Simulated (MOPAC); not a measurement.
# Si2H5SClO3 (SMILES O[SiH](O)S[SiH](O)Cl) at PM3, part 2 of 2

MOPAC 23.2.5. The steps go on from the part before.

## 3. The doublet cation: a geometry optimisation at PM3

File mol.mop:

```
PM3 GNORM=0.05 CYCLES=300 UHF DOUBLET CHARGE=1 DISP THREADS=1 AUX(PRECISION=6)
ClH5O3SSi2

O     -0.939299 +1    -2.838350 +1     0.684994 +1
Si    -0.780448 +1    -1.176452 +1     0.481681 +1
O     -0.469588 +1    -0.613621 +1     2.035760 +1
S      1.023622 +1    -0.762903 +1    -0.937051 +1
Si     0.649179 +1     1.401414 +1    -1.205343 +1
O      1.969780 +1     2.408950 +1    -1.015507 +1
Cl    -0.674408 +1     1.907752 +1     0.422308 +1
H     -0.308340 +1    -3.266736 +1     1.243257 +1
H     -2.009112 +1    -0.661000 +1    -0.222095 +1
H     -0.724930 +1     0.266102 +1     2.274104 +1
H     -0.056478 +1     1.775553 +1    -2.471664 +1
H      2.577781 +1     2.247283 +1    -0.310848 +1
```

Command:

```sh
mopac mol.mop
```

mol.out:

```text
MOPAC v23.2.5
PM3 CALCULATION RESULTS

 *  PM3        - The PM3 Hamiltonian to be used
 *  DOUBLET    - SPIN STATE DEFINED AS A DOUBLET
 *  UHF        - UNRESTRICTED HARTREE-FOCK CALCULATION
 *
 *
 *
 *                 CHARGE ON SYSTEM = +1
 *
 *
 *
 *  THREADS=1  - MULTI-THREADING NOT USED
 *  CYCLES=    - DO A MAXIMUM OF 300 STEPS
 *  GNORM      - EXIT WHEN GRADIENT NORM DROPS BELOW 0.050
 *  AUX        - OUTPUT AUXILIARY INFORMATION
 *  DISP       - PRINT DISPERSION AND HYDROGEN BOND ENERGIES
PM3 GNORM=0.05 CYCLES=300 UHF DOUBLET CHARGE=1 DISP THREADS=1 AUX(PRECISION=6)
 ClH5O3SSi2

   ATOM   CHEMICAL          X               Y               Z
  NUMBER   SYMBOL      (ANGSTROMS)     (ANGSTROMS)     (ANGSTROMS)

     1       O         -0.93929900  *  -2.83835000  *   0.68499400  *
     2      Si         -0.78044800  *  -1.17645200  *   0.48168100  *
     3       O         -0.46958800  *  -0.61362100  *   2.03576000  *
     4       S          1.02362200  *  -0.76290300  *  -0.93705100  *
     5      Si          0.64917900  *   1.40141400  *  -1.20534300  *
     6       O          1.96978000  *   2.40895000  *  -1.01550700  *
     7      Cl         -0.67440800  *   1.90775200  *   0.42230800  *
     8       H         -0.30834000  *  -3.26673600  *   1.24325700  *
     9       H         -2.00911200  *  -0.66100000  *  -0.22209500  *
    10       H         -0.72493000  *   0.26610200  *   2.27410400  *
    11       H         -0.05647800  *   1.77555300  *  -2.47166400  *
    12       H          2.57778100  *   2.24728300  *  -0.31084800  *

          CARTESIAN COORDINATES

    NO.       ATOM           X           Y           Z

     1         O         -0.9393     -2.8384      0.6850
     2        Si         -0.7804     -1.1765      0.4817
     3         O         -0.4696     -0.6136      2.0358
     4         S          1.0236     -0.7629     -0.9371
     5        Si          0.6492      1.4014     -1.2053
     6         O          1.9698      2.4089     -1.0155
     7        Cl         -0.6744      1.9078      0.4223
     8         H         -0.3083     -3.2667      1.2433
     9         H         -2.0091     -0.6610     -0.2221
    10         H         -0.7249      0.2661      2.2741
    11         H         -0.0565      1.7756     -2.4717
    12         H          2.5778      2.2473     -0.3108

           Empirical Formula: H5 O3 Si2 S Cl  =    12 atoms

      MOLECULAR POINT GROUP   :   C1

 DOUBLET STATE CALCULATION

          UHF CALCULATION, NO. OF ALPHA ELECTRONS =   22
                           NO. OF BETA  ELECTRONS =   21

          Geometry optimization using EF

          DIAGONAL MATRIX USED AS START HESSIAN

 CYCLE:     1 TIME:   0.008 TIME LEFT:  2.00D  GRAD.:    84.066 HEAT: -93.34654
 CYCLE:     2 TIME:   0.008 TIME LEFT:  2.00D  GRAD.:    84.452 HEAT: -96.35510
 CYCLE:     3 TIME:   0.000 TIME LEFT:  2.00D  GRAD.:    95.458 HEAT: -97.71747
 CYCLE:     4 TIME:   0.008 TIME LEFT:  2.00D  GRAD.:    57.313 HEAT: -99.70390
 CYCLE:     5 TIME:   0.000 TIME LEFT:  2.00D  GRAD.:    43.797 HEAT: -100.4527
 CYCLE:     6 TIME:   0.000 TIME LEFT:  2.00D  GRAD.:    47.858 HEAT: -100.4872
 CYCLE:     7 TIME:   0.008 TIME LEFT:  2.00D  GRAD.:    27.111 HEAT: -101.1997
 CYCLE:     8 TIME:   0.000 TIME LEFT:  2.00D  GRAD.:    26.505 HEAT: -101.3468
 CYCLE:     9 TIME:   0.000 TIME LEFT:  2.00D  GRAD.:    28.335 HEAT: -101.4308
 CYCLE:    10 TIME:   0.008 TIME LEFT:  2.00D  GRAD.:    17.273 HEAT: -101.6539
 CYCLE:    11 TIME:   0.000 TIME LEFT:  2.00D  GRAD.:    10.172 HEAT: -101.8483
 CYCLE:    12 TIME:   0.000 TIME LEFT:  2.00D  GRAD.:     9.126 HEAT: -102.0065
 CYCLE:    13 TIME:   0.008 TIME LEFT:  2.00D  GRAD.:     9.726 HEAT: -102.1774
 CYCLE:    14 TIME:   0.000 TIME LEFT:  2.00D  GRAD.:    10.649 HEAT: -102.3621
 CYCLE:    15 TIME:   0.000 TIME LEFT:  2.00D  GRAD.:     7.057 HEAT: -102.5341
 CYCLE:    16 TIME:   0.008 TIME LEFT:  2.00D  GRAD.:     6.115 HEAT: -102.6902
 CYCLE:    17 TIME:   0.000 TIME LEFT:  2.00D  GRAD.:     5.532 HEAT: -102.7583
 CYCLE:    18 TIME:   0.000 TIME LEFT:  2.00D  GRAD.:     6.157 HEAT: -102.8262
 CYCLE:    19 TIME:   0.000 TIME LEFT:  2.00D  GRAD.:     4.783 HEAT: -102.8823
 CYCLE:    20 TIME:   0.008 TIME LEFT:  2.00D  GRAD.:     3.530 HEAT: -102.9574
 CYCLE:    21 TIME:   0.000 TIME LEFT:  2.00D  GRAD.:     3.123 HEAT: -102.9806
 CYCLE:    22 TIME:   0.000 TIME LEFT:  2.00D  GRAD.:     2.751 HEAT: -103.0005
 CYCLE:    23 TIME:   0.008 TIME LEFT:  2.00D  GRAD.:     3.008 HEAT: -103.0216
 CYCLE:    24 TIME:   0.000 TIME LEFT:  2.00D  GRAD.:     3.534 HEAT: -103.0449
 CYCLE:    25 TIME:   0.000 TIME LEFT:  2.00D  GRAD.:     3.486 HEAT: -103.0757
 CYCLE:    26 TIME:   0.000 TIME LEFT:  2.00D  GRAD.:     3.384 HEAT: -103.1055
 CYCLE:    27 TIME:   0.008 TIME LEFT:  2.00D  GRAD.:     2.404 HEAT: -103.1225
 CYCLE:    28 TIME:   0.000 TIME LEFT:  2.00D  GRAD.:     1.899 HEAT: -103.1325
 CYCLE:    29 TIME:   0.000 TIME LEFT:  2.00D  GRAD.:     2.114 HEAT: -103.1411
 CYCLE:    30 TIME:   0.000 TIME LEFT:  2.00D  GRAD.:     2.467 HEAT: -103.1582
 CYCLE:    31 TIME:   0.008 TIME LEFT:  2.00D  GRAD.:     2.973 HEAT: -103.1820
 CYCLE:    32 TIME:   0.000 TIME LEFT:  2.00D  GRAD.:     2.229 HEAT: -103.1998
 CYCLE:    33 TIME:   0.000 TIME LEFT:  2.00D  GRAD.:     3.645 HEAT: -103.2067
 CYCLE:    34 TIME:   0.008 TIME LEFT:  2.00D  GRAD.:     2.757 HEAT: -103.2271
 CYCLE:    35 TIME:   0.000 TIME LEFT:  2.00D  GRAD.:     1.939 HEAT: -103.2327
 CYCLE:    36 TIME:   0.000 TIME LEFT:  2.00D  GRAD.:     3.551 HEAT: -103.2470
 CYCLE:    37 TIME:   0.000 TIME LEFT:  2.00D  GRAD.:     2.580 HEAT: -103.2591
 CYCLE:    38 TIME:   0.008 TIME LEFT:  2.00D  GRAD.:     2.330 HEAT: -103.2966
 CYCLE:    39 TIME:   0.000 TIME LEFT:  2.00D  GRAD.:     2.749 HEAT: -103.3254
 CYCLE:    40 TIME:   0.000 TIME LEFT:  2.00D  GRAD.:     5.793 HEAT: -103.3652
 CYCLE:    41 TIME:   0.008 TIME LEFT:  2.00D  GRAD.:     3.911 HEAT: -103.4023
 CYCLE:    42 TIME:   0.000 TIME LEFT:  2.00D  GRAD.:     3.607 HEAT: -103.4235
 CYCLE:    43 TIME:   0.000 TIME LEFT:  2.00D  GRAD.:     5.539 HEAT: -103.4855
 CYCLE:    44 TIME:   0.008 TIME LEFT:  2.00D  GRAD.:     3.621 HEAT: -103.5157
 CYCLE:    45 TIME:   0.000 TIME LEFT:  2.00D  GRAD.:     2.302 HEAT: -103.5375
 CYCLE:    46 TIME:   0.000 TIME LEFT:  2.00D  GRAD.:     2.190 HEAT: -103.5502
 CYCLE:    47 TIME:   0.008 TIME LEFT:  2.00D  GRAD.:     2.238 HEAT: -103.5675
 CYCLE:    48 TIME:   0.000 TIME LEFT:  2.00D  GRAD.:     1.704 HEAT: -103.5781
 CYCLE:    49 TIME:   0.000 TIME LEFT:  2.00D  GRAD.:     2.737 HEAT: -103.5897
 CYCLE:    50 TIME:   0.008 TIME LEFT:  2.00D  GRAD.:     1.780 HEAT: -103.5983
 CYCLE:    51 TIME:   0.000 TIME LEFT:  2.00D  GRAD.:     1.551 HEAT: -103.6098
 CYCLE:    52 TIME:   0.000 TIME LEFT:  2.00D  GRAD.:     1.268 HEAT: -103.6165
 CYCLE:    53 TIME:   0.008 TIME LEFT:  2.00D  GRAD.:     1.274 HEAT: -103.6235
 CYCLE:    54 TIME:   0.000 TIME LEFT:  2.00D  GRAD.:     1.322 HEAT: -103.6292
 CYCLE:    55 TIME:   0.000 TIME LEFT:  2.00D  GRAD.:     1.118 HEAT: -103.6343
 CYCLE:    56 TIME:   0.008 TIME LEFT:  2.00D  GRAD.:     0.847 HEAT: -103.6375
 CYCLE:    57 TIME:   0.000 TIME LEFT:  2.00D  GRAD.:     1.301 HEAT: -103.6383
 CYCLE:    58 TIME:   0.000 TIME LEFT:  2.00D  GRAD.:     0.873 HEAT: -103.6404
 CYCLE:    59 TIME:   0.008 TIME LEFT:  2.00D  GRAD.:     0.770 HEAT: -103.6427
 CYCLE:    60 TIME:   0.000 TIME LEFT:  2.00D  GRAD.:     0.744 HEAT: -103.6445
 CYCLE:    61 TIME:   0.000 TIME LEFT:  2.00D  GRAD.:     0.677 HEAT: -103.6468
 CYCLE:    62 TIME:   0.008 TIME LEFT:  2.00D  GRAD.:     0.569 HEAT: -103.6474
 CYCLE:    63 TIME:   0.000 TIME LEFT:  2.00D  GRAD.:     1.186 HEAT: -103.6480
 CYCLE:    64 TIME:   0.000 TIME LEFT:  2.00D  GRAD.:     0.743 HEAT: -103.6491
 CYCLE:    65 TIME:   0.000 TIME LEFT:  2.00D  GRAD.:     0.494 HEAT: -103.6506
 CYCLE:    66 TIME:   0.008 TIME LEFT:  2.00D  GRAD.:     0.479 HEAT: -103.6518
 CYCLE:    67 TIME:   0.000 TIME LEFT:  2.00D  GRAD.:     0.541 HEAT: -103.6524
 CYCLE:    68 TIME:   0.000 TIME LEFT:  2.00D  GRAD.:     0.284 HEAT: -103.6531
 CYCLE:    69 TIME:   0.008 TIME LEFT:  2.00D  GRAD.:     0.265 HEAT: -103.6532
 CYCLE:    70 TIME:   0.000 TIME LEFT:  2.00D  GRAD.:     0.279 HEAT: -103.6533
 CYCLE:    71 TIME:   0.000 TIME LEFT:  2.00D  GRAD.:     0.303 HEAT: -103.6535
 CYCLE:    72 TIME:   0.008 TIME LEFT:  2.00D  GRAD.:     0.237 HEAT: -103.6538
 CYCLE:    73 TIME:   0.000 TIME LEFT:  2.00D  GRAD.:     0.267 HEAT: -103.6540
 CYCLE:    74 TIME:   0.000 TIME LEFT:  2.00D  GRAD.:     0.264 HEAT: -103.6542
 CYCLE:    75 TIME:   0.008 TIME LEFT:  2.00D  GRAD.:     0.192 HEAT: -103.6544
 CYCLE:    76 TIME:   0.000 TIME LEFT:  2.00D  GRAD.:     0.148 HEAT: -103.6544
 CYCLE:    77 TIME:   0.000 TIME LEFT:  2.00D  GRAD.:     1.448 HEAT: -103.6484
 CYCLE:    78 TIME:   0.008 TIME LEFT:  2.00D  GRAD.:     0.124 HEAT: -103.6546
 CYCLE:    79 TIME:   0.000 TIME LEFT:  2.00D  GRAD.:     0.249 HEAT: -103.6541
 CYCLE:    80 TIME:   0.000 TIME LEFT:  2.00D  GRAD.:     0.185 HEAT: -103.6543
 CYCLE:    81 TIME:   0.008 TIME LEFT:  2.00D  GRAD.:     4.339 HEAT: -103.6482
 CYCLE:    82 TIME:   0.000 TIME LEFT:  2.00D  GRAD.:     1.783 HEAT: -103.6437
 CYCLE:    83 TIME:   0.000 TIME LEFT:  2.00D  GRAD.:     3.493 HEAT: -103.6502
 CYCLE:    84 TIME:   0.008 TIME LEFT:  2.00D  GRAD.:     0.972 HEAT: -103.6522
 CYCLE:    85 TIME:   0.000 TIME LEFT:  2.00D  GRAD.:     1.209 HEAT: -103.6539
 CYCLE:    86 TIME:   0.008 TIME LEFT:  2.00D  GRAD.:     1.021 HEAT: -103.6541
 CYCLE:    87 TIME:   0.000 TIME LEFT:  2.00D  GRAD.:     0.095 HEAT: -103.6546
 CYCLE:    88 TIME:   0.000 TIME LEFT:  2.00D  GRAD.:     0.113 HEAT: -103.6546
 CYCLE:    89 TIME:   0.000 TIME LEFT:  2.00D  GRAD.:     0.157 HEAT: -103.6546
 CYCLE:    90 TIME:   0.008 TIME LEFT:  2.00D  GRAD.:     0.153 HEAT: -103.6547
 CYCLE:    91 TIME:   0.000 TIME LEFT:  2.00D  GRAD.:     0.121 HEAT: -103.6546
 CYCLE:    92 TIME:   0.000 TIME LEFT:  2.00D  GRAD.:     0.076 HEAT: -103.6547
 CYCLE:    93 TIME:   0.008 TIME LEFT:  2.00D  GRAD.:     0.962 HEAT: -103.6545
 CYCLE:    94 TIME:   0.008 TIME LEFT:  2.00D  GRAD.:     0.037 HEAT: -103.6547

     GRADIENT =  0.03656 IS LESS THAN CUTOFF =  0.05000

 -------------------------------------------------------------------------------
 PM3 GNORM=0.05 CYCLES=300 UHF DOUBLET CHARGE=1 DISP THREADS=1 AUX(PRECISION=6)
 ClH5O3SSi2

     GEOMETRY OPTIMISED USING EIGENVECTOR FOLLOWING (EF).
     SCF FIELD WAS ACHIEVED

                              PM3 CALCULATION

          FINAL HEAT OF FORMATION =       -103.65469 KCAL/MOL =    -433.69123 KJ/MOL

          TOTAL ENERGY            =     -37005.14940 KCAL/MOL = ELECTRONIC ENERGY + CORE-CORE REPULSION
          ENERGY OF ATOMS         =      36901.49471 KCAL/MOL
                              SUM =       -103.65469 KCAL/MOL
          DISPERSION ENERGY       =          0.00000 KCAL/MOL
                              SUM =       -103.65469 KCAL/MOL = FINAL HEAT OF FORMATION

          TOTAL ENERGY            =      -1604.69516 EV
          ELECTRONIC ENERGY       =      -5111.75803 EV
          CORE-CORE REPULSION     =       3507.06287 EV
          COSMO AREA              =        174.62 SQUARE ANGSTROMS
          COSMO VOLUME            =        181.26 CUBIC ANGSTROMS

          GRADIENT NORM           =          0.03656          =       0.01056 PER ATOM
          IONIZATION POTENTIAL    =         13.510984 EV
          ALPHA SOMO LUMO (EV)    =        -14.463 -5.905
          BETA  SOMO LUMO (EV)    =        -13.511 -6.589
          NO. OF ALPHA ELECTRONS  =         22
          NO. OF BETA  ELECTRONS  =         21
          MOLECULAR WEIGHT        =        176.7217         POINT GROUP:  C1

          MOLECULAR DIMENSIONS (Angstroms)

            Atom       Atom       Distance
            H    12    H     8     6.91147
            H    11    H    10     3.63480
            H    12    H     9     2.61083

          SCF CALCULATIONS        =        106

          WALL-CLOCK TIME         =      0.250 SECONDS
          COMPUTATION TIME        =      0.249 SECONDS

   ATOM   CHEMICAL          X               Y               Z
  NUMBER   SYMBOL      (ANGSTROMS)     (ANGSTROMS)     (ANGSTROMS)

     1       O         -0.65203468  *  -3.08100641  *   0.85244786  *
     2      Si         -0.92462119  *  -1.49362348  *   0.49780002  *
     3       O         -0.84227781  *  -0.60481173  *   1.89053162  *
     4       S          0.80751891  *  -0.70198824  *  -0.98523406  *
     5      Si          0.67552534  *   1.63831245  *  -1.14296656  *
     6       O          2.14011835  *   2.37916290  *  -1.22149335  *
     7      Cl         -0.36591264  *   2.15803106  *   0.56953287  *
     8       H         -0.20520437  *  -3.32822300  *   1.64869146  *
     9       H         -1.94297154  *  -1.26139986  *  -0.57469380  *
    10       H         -1.21559198  *   0.25881571  *   1.99964566  *
    11       H         -0.14424994  *   1.74192041  *  -2.38122507  *
    12       H          2.65976889  *   2.59628271  *  -0.46330154  *

                             CARTESIAN COORDINATES

   1    O       -0.652034675    -3.081006408     0.852447861
   2   Si       -0.924621188    -1.493623476     0.497800021
   3    O       -0.842277815    -0.604811735     1.890531615
   4    S        0.807518907    -0.701988236    -0.985234063
   5   Si        0.675525345     1.638312449    -1.142966565
   6    O        2.140118350     2.379162898    -1.221493347
   7   Cl       -0.365912636     2.158031062     0.569532868
   8    H       -0.205204373    -3.328222997     1.648691461
   9    H       -1.942971539    -1.261399861    -0.574693796
  10    H       -1.215591976     0.258815712     1.999645660
  11    H       -0.144249936     1.741920406    -2.381225069
  12    H        2.659768892     2.596282715    -0.463301536

           Empirical Formula: H5 O3 Si2 S Cl  =    12 atoms

      MOLECULAR POINT GROUP   :   C1

          ALPHA EIGENVALUES
 -59.34248 -40.46216 -40.16868 -39.92986 -30.73369 -21.79895 -21.48566 -21.25321
 -19.23552 -19.16332 -18.35527 -18.08975 -17.42685 -16.85647 -16.58389 -15.93079
 -15.75011 -15.46666 -15.20165 -14.88725 -14.53756 -14.46251  -5.90525  -5.04564
  -3.92641  -3.14812  -2.97315  -2.47029  -2.14038  -1.83036   1.19299   1.37208
   1.70222

           BETA EIGENVALUES
 -59.39903 -40.46674 -40.17558 -39.93674 -26.72921 -21.75707 -21.45458 -21.20343
 -18.97583 -18.76055 -18.12283 -17.89487 -17.20730 -16.80606 -16.05509 -15.82004
 -15.71472 -15.16572 -14.87948 -13.94789 -13.51098  -6.58853  -5.51447  -4.80242
  -3.85195  -3.05946  -2.96533  -2.49566  -2.08803  -1.79095   1.18906   1.36616
   1.69654

              NET ATOMIC CHARGES AND DIPOLE CONTRIBUTIONS

  ATOM NO.   TYPE          CHARGE      No. of ELECS.   s-Pop       p-Pop
    1          O          -0.442985        6.4430     1.74197     4.70101
    2         Si           1.167758        2.8322     0.88641     1.94584
    3          O          -0.501165        6.5012     1.74646     4.75470
    4          S          -0.121102        6.1211     1.93466     4.18644
    5         Si           1.123410        2.8766     0.91676     1.95983
    6          O          -0.466978        6.4670     1.73546     4.73152
    7         Cl          -0.333224        7.3332     1.97038     5.36285
    8          H           0.242030        0.7580     0.75797
    9          H          -0.089269        1.0893     1.08927
   10          H           0.255537        0.7445     0.74446
   11          H          -0.082973        1.0830     1.08297
   12          H           0.248962        0.7510     0.75104
 DIPOLE           X         Y         Z       TOTAL
 POINT-CHG.    -0.888    -1.518    -2.192     2.811
 HYBRID         0.679     0.920     1.559     1.933
 SUM           -0.209    -0.598    -0.633     0.896

          ATOMIC ORBITAL ELECTRON POPULATIONS

     Atom    s        px        py        pz
    1  O   1.74197   1.74051   1.47586   1.48464
    2 Si   0.88641   0.66731   0.60286   0.67566
    3  O   1.74646   1.78695   1.39865   1.56910
    4  S   1.93466   1.27430   1.47907   1.43307
    5 Si   0.91676   0.63751   0.61115   0.71117
    6  O   1.73546   1.46337   1.76266   1.50548
    7 Cl   1.97038   1.84432   1.90749   1.61104
    8  H   0.75797
    9  H   1.08927
   10  H   0.74446
   11  H   1.08297
   12  H   0.75104

                    (SZ)    =    0.500000
                    (S**2)  =    0.796476

          ATOMIC ORBITAL SPIN POPULATIONS

    Atom   Total    s     px     py     pz
         Atomic
    1  O -0.0157  0.000 -0.014  0.001 -0.003
    2 Si -0.0750 -0.007 -0.045 -0.006 -0.017
    3  O -0.0141 -0.001 -0.007 -0.001 -0.005
    4  S  1.1764  0.016  0.603  0.132  0.426
    5 Si -0.1131 -0.015 -0.011 -0.071 -0.016
    6  O -0.0143  0.000  0.008 -0.022  0.000
    7 Cl -0.0180 -0.000 -0.003 -0.016  0.001
    8  H  0.0003  0.000
    9  H  0.0404  0.040
   10  H -0.0003 -0.000
   11  H  0.0327  0.033
   12  H  0.0007  0.001

 *                    *
 * JOB ENDED NORMALLY *
 *                    *

 TOTAL JOB TIME:             0.25 SECONDS

 == MOPAC DONE ==
```

It took 0.26 s on 1 thread of Arm Neoverse V2, shared host.

The path in brief:

| step | energy from the first frame kept (eV) | largest force (eV/Å) |
| --- | --- | --- |
| 0 | 0.0000 | 2.2526 |
| 4 | -0.3082 | 1.1761 |
| 8 | -0.3506 | 0.7009 |
| 12 | -0.3829 | 0.2045 |
| 16 | -0.4081 | 0.1237 |
| 20 | -0.4178 | 0.0752 |
| 24 | -0.4219 | 0.0658 |
| 28 | -0.4247 | 0.0433 |
| 32 | -0.4276 | 0.0696 |
| 36 | -0.4298 | 0.0517 |
| 40 | -0.4361 | 0.0772 |
| 44 | -0.4419 | 0.0522 |
| 48 | -0.4442 | 0.0600 |
| 52 | -0.4457 | 0.0331 |
| 56 | -0.4463 | 0.0215 |
| 60 | -0.4467 | 0.0138 |
| 64 | -0.4468 | 0.0103 |
| 68 | -0.4469 | 0.0049 |
| 72 | -0.4470 | 0.0069 |
| 76 | -0.4467 | 0.0334 |
| 80 | -0.4467 | 0.1147 |
| 84 | -0.4470 | 0.0334 |
| 88 | -0.4470 | 0.0040 |
| 92 | -0.4470 | 0.0204 |
| 93 | -0.4470 | 0.0008 |

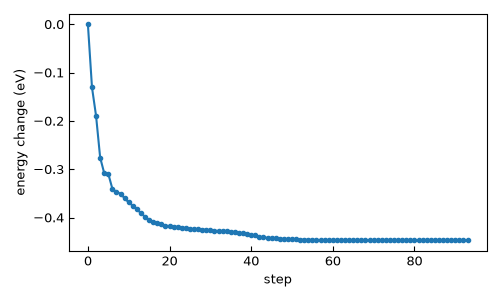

Energy along the run.

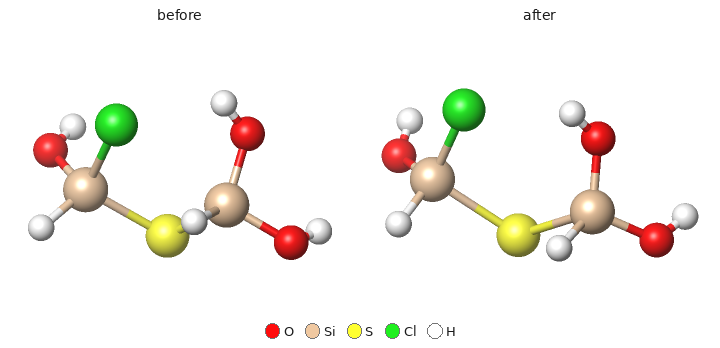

Before and after, at one scale.

After the run. Bond lengths: O1–Si2 1.649 Å, Si2–O3 1.654 Å, Si2–S4 2.414 Å, S4–Si5 2.349 Å, Si5–O6 1.643 Å, Si5–Cl7 2.071 Å, O1–H8 0.946 Å, Si2–H9 1.497 Å, O3–H10 0.947 Å, Si5–H11 1.489 Å, O6–H12 0.944 Å. Some angles: O1–Si2–O3 109.1°, O1–Si2–S4 109.2°, O3–Si2–S4 107.8°, Si2–S4–Si5 109.1°, S4–Si5–O6 113.7°, S4–Si5–Cl7 102.9°, O6–Si5–Cl7 112.0°, O1–Si2–H9 114.6°, O3–Si2–H9 123.6°, S4–Si2–H9 89.8°.

## 4. Results

This closing draws on all 2 parts.

At PM3:

| quantity | value |
| --- | --- |
| run 1, PM3: total energy at the end | -59.25839 Eh |
| run 1, PM3: dipole moment | 0.79 D |
| run 1, PM3: HOMO energy | -8.94 eV |
| run 1, PM3: LUMO energy | -1.42 eV |
| run 1, PM3: HOMO–LUMO gap | 7.52 eV |
| run 1, PM3: heat of formation | -283.7 kcal/mol |
| doublet cation: total energy at the end | -58.97146 Eh |
| doublet cation: HOMO energy (over α and β) | -13.51 eV |
| doublet cation: LUMO energy (over α and β) | -6.59 eV |
| doublet cation: heat of formation | -103.7 kcal/mol |
| doublet cation: ⟨S²⟩ | 0.796 |
| adiabatic ionisation energy (to the doublet cation, no zero-point term) | 7.808 eV |

In words: The adiabatic ionisation energy (to the doublet cation, no zero-point term) is 7.81 eV (753 kJ/mol). The optimisation (run 1, PM3) took 108 steps and changed the energy by -0.619 eV. The optimisation (doublet cation) took 93 steps and changed the energy by -0.447 eV.
